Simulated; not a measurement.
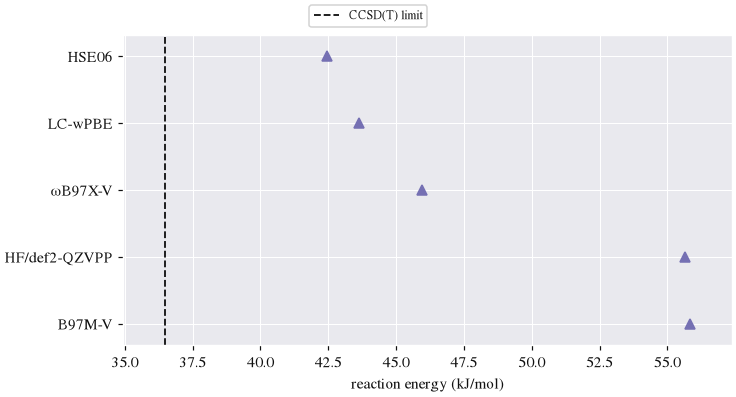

Electronic reaction energy of GeHClF₂ ([F][GeH]([F])[Cl]) + NH₃ (N) → GeNH₃ClF ([NH2][GeH]([F])[Cl]) + HF (F) (SMILES in brackets) at several levels (functionals in def2-TZVPP unless a basis is named), isolated molecules at PBE0-D4 triple-zeta geometries, minima by their frequencies, no zero-point or thermal terms. The line is frozen-core CCSD(T) at the basis limit (MP2 extrapolated from triple and quadruple zeta, plus CCSD(T) less MP2 in a smaller set). No dispersion term is added to HSE06 and LC-wPBE.

Q: Which level comes closest to the line (CCSD(T) limit), and which misses most?

A: Closest HSE06 (42.5 kJ/mol), against 36.5 kJ/mol; farthest B97M-V (55.8 kJ/mol).

Q: What do zero-point energy and temperature add?

A: Zero-point change −4.0 kJ/mol; at 298.15 K and 1 bar the CCSD(T) limit plus thermal terms gives an enthalpy of reaction of 33.6 and a free energy of 34.7 kJ/mol (harmonic PBE0-D4 modes, ideal gas).

Known limits of this run: no scalar relativity up to krypton; outer-core shells are correlated without core-valence functions, which makes the correlated values less sure.
